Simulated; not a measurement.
# Amorphous Si₀.₃₀C₀.₇₀: ring sizes

Amorphous Si₀.₃₀C₀.₇₀ at 2.83 g/cm³. 96 atoms were held at 4500 K as a melt, then quenched to 500 K at 50 K/ps, with the potential of Erhart and Albe (2005), and the energy was minimised. The density is an input, not a result.

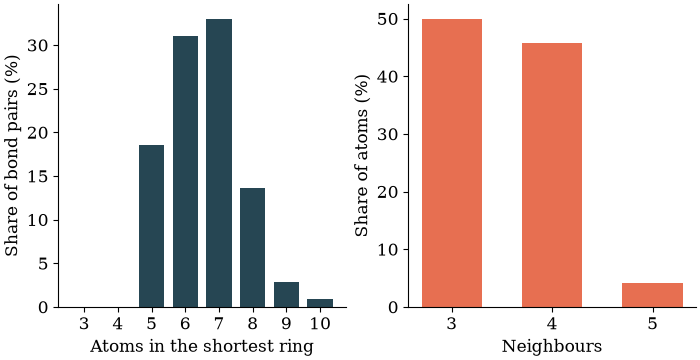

For every two bonds that meet at an atom, the left panel takes the smallest closed loop of bonds that runs through both. In crystalline silicon, germanium and diamond this is always a ring of six. Here 31 % of the pairs close in six atoms, 19 % in five and 33 % in seven. 50 % of the atoms have three neighbours, 46 % four and 4 % five.

Unless a measurement is named, the values are calculated.

Run time: 82 s on 4 threads of AMD EPYC 7B13 (Zen 3), shared host (SCF and DOS, PBE, Si29C67, 96 atoms, k-mesh 2×2×2, cutoff 420 eV).
